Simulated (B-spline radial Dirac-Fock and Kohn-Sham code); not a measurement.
Atomic Og. The calculation used a Dirac–Hartree–Slater potential; 1 + βP₂(cos θ) + (δ + γ cos²θ) sin θ cos φ with E1 and E1–E2 terms (a B-spline radial code).

A figure with this caption is to be made: «Angular distribution of photoelectrons from Q2 (7p1/2) in the plane of the polarisation E (up) and the photon direction k (right), relative to an isotropic one.» What will it show?

At 482 eV, β = 1.002, γ = 0.171 and δ = 0.035. At 2.98 keV, β = 0.796, γ = 1.566 and δ = −0.114. At 2.98 keV the emission 45° forward of E is 2.3 times that 45° backward, and the lobe peaks 21° from E towards k.

The result:

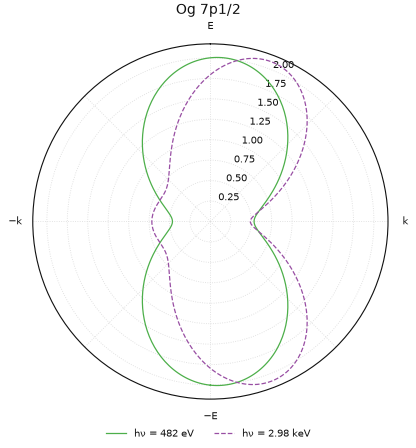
